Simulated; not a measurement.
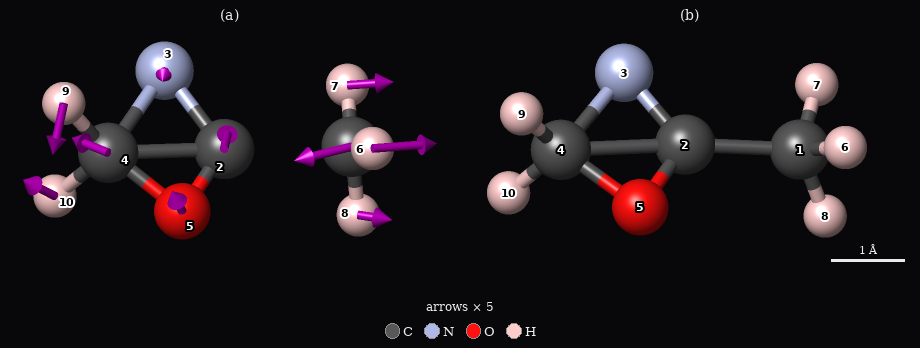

The structure of C$_{3}$H$_{5}$NO before (left) and after (right) a relaxation, at one scale. The purple arrows give the displacements, 5 times their true length.

A ball-and-stick model, seen at a tilt.

Method: RKS HSE06/def2-mTZVP.

Input file:
```yaml
crystal:
  periodic: [false, false, false]
  atoms:
    - {symbol: C, position_ang: [-1.316418, -1.001867, -0.440385]}
    - {symbol: C, position_ang: [0.075137, 0.057397, 0.032193]}
    - {symbol: N, position_ang: [1.258082, -0.586045, 0.566117]}
    - {symbol: C, position_ang: [1.335054, 1.040796, 0.451260]}
    - {symbol: O, position_ang: [0.184545, 1.191076, -0.162411]}
    - {symbol: H, position_ang: [-2.031582, -0.427404, 0.295133]}
    - {symbol: H, position_ang: [-0.850616, -1.868057, -0.202935]}
    - {symbol: H, position_ang: [-1.434305, -0.711242, -1.456497]}
    - {symbol: H, position_ang: [1.726854, 1.346909, 1.561322]}
    - {symbol: H, position_ang: [2.177891, 1.259718, -0.465670]}
basis:
  gaussian: {orbitals: def2-mTZVP}
hamiltonian: {xc: {name: HSE06}}
relax: {f_tol: 0.001, max_steps: 2}
output: {forces: true}
```

Command:
```bash
dft run in.yaml --threads 2 --pin off --events-out ev --progress --plain --max-ram 4352MiB
```

Q: Describe what moved and what it gained.

A: The relaxation stopped without meeting its thresholds, so the last structure isn't shown to be converged. The input was poor on purpose: steps. Over 1 geometry step the energy falls by 437.2 kJ/mol. Largest force component: 22 eV/Å at the start, 7 eV/Å at the end. The atom that moves furthest after the best rigid fit is H6 (0.20 Å). Largest moves by element: H 0.20 Å, C 0.18 Å, O 0.09 Å, N 0.05 Å. Among the contacts that change: C1–C2 1.812 → 1.607 Å, C4–H10 1.265 → 1.142 Å, C2–O5 1.155 → 1.277 Å, C2–C4 1.652 → 1.773 Å. Among the angles between lasting bonds that change: H6–C1–H7 123.5° → 108.6°, O5–C4–H9 132.9° → 118.6°, N3–C4–H10 104.8° → 115.9°. Cost: 6 s on 2 threads of Arm Neoverse V2, on a shared host.
